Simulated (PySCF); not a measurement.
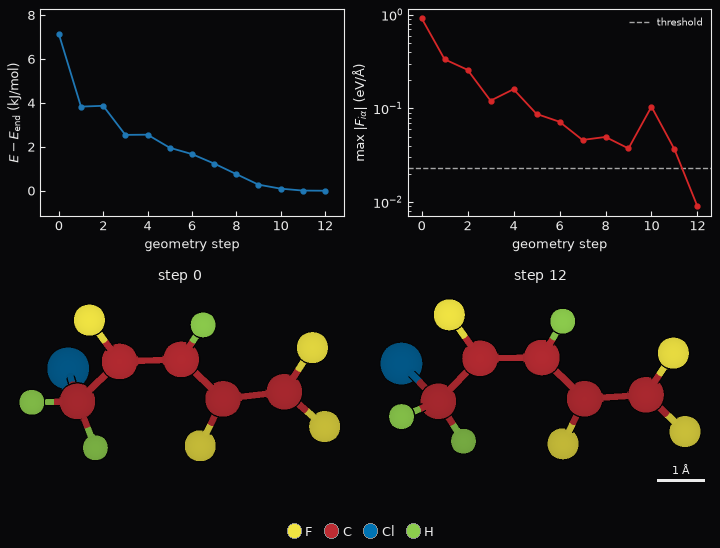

First and last geometry of a relaxation of C₅H₃ClF₄, with the history of the run. The picture is a ball-and-stick view, seen from a free direction.

The start comes from GFN2-xTB.

The calculation used PySCF, PBE0-D3(BJ)/def2-SVP geometry optimisation, gas phase. 

Question: Did the run converge, and what did it change?

Answer: It converged. The Cl atom moves most after the best rigid fit: 0.63 Å. Largest moves by element: Cl 0.63 Å, H 0.42 Å, F 0.23 Å, C 0.13 Å. Some distances before and after: C–F 1.325 → 1.308 Å, C–H 1.080 → 1.092 Å, C–F 1.345 → 1.334 Å, C–Cl 1.805 → 1.796 Å. Bond angles that change, for instance: C–C–Cl 108.8° → 111.0°. Among other motions, groups turn about C–C by about 25°. After 12 geometry steps the energy has fallen by 7.15 kJ/mol. Largest force component: 0.92 eV/Å at the start, 0.009 eV/Å at the end. The run took of the order of 4 core-minutes on a shared host.
